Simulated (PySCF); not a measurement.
**Li: atomic calculation**

System: Li, configuration 1s2 2s1, multiplicity 2.
Method: unrestricted HF, aug-cc-pV5Z, non-relativistic, point nucleus (PySCF).

**Input**
```python
from pyscf import gto, scf, dft, mp, cc
import basis_set_exchange as bse
mol = gto.M(atom="Li 0 0 0", charge=0, spin=1, symmetry="D2h",
            basis=gto.basis.parse(bse.get_basis("aug-cc-pV5Z", elements=["Li"], fmt="nwchem")))
mf = scf.UHF(mol)
mf.irrep_nelec = {'Ag': (2, 1)}
mf.kernel()
```

The script is an equivalent of what the driver set up; the driver started from orbitals of its own, so the log can be shorter than this script's would be, and it computed the properties (radii, ⟨L²⟩, response) afterwards. It held the occupations shell by shell, which the script's counts by irreducible representation don't always enforce.

Hardware: 1 CPU thread, shared host.

**The program's output (extracts)**
```
damping factor = 0
level_shift factor = 0
DIIS = <class 'pyscf.scf.diis.CDIIS'>
diis_start_cycle = 1
diis_space = 10
diis_damp = 0
SCF conv_tol = 1e-09
SCF conv_tol_grad = None
number electrons alpha = 2  beta = 1
cycle= 1 E= -7.4327460625719  delta_E= -4.88e-11  |g|= 1.55e-06  |ddm|= 9.23e-05
converged SCF energy = -7.4327460625719  <S^2> = 0.75001538  2S+1 = 2.0000154
```

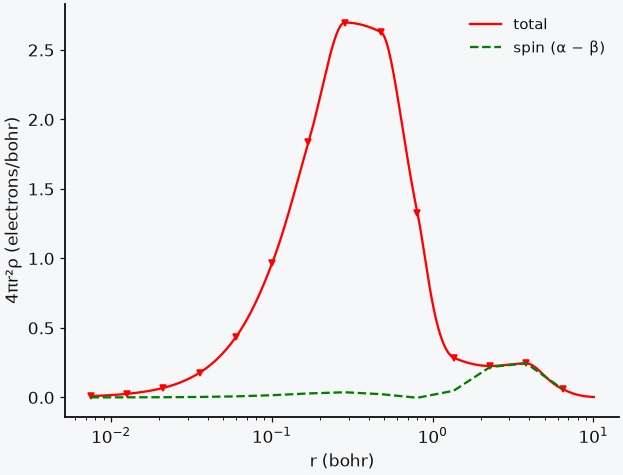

*Spherically averaged radial density 4πr²ρ of the mean field and its spin part; markers are the stored points, which are sparse, and the line is a monotone interpolation between them.*

The largest stored value is 2.70 electrons/bohr at r = 0.28 bohr. Root-mean-square radii of the shells: 1s 0.668, 2s 4.21 bohr.

**Results in brief**

- outcome: converged
- total energy: −7.432746 hartree
- kinetic energy: 7.432730 hartree
- −E/T (1 by the virial theorem at the basis-set limit): 1.0000
- ⟨S²⟩: 0.750
- SCF iterations: 1
- CPU time: 2.7 s (integrals apart)
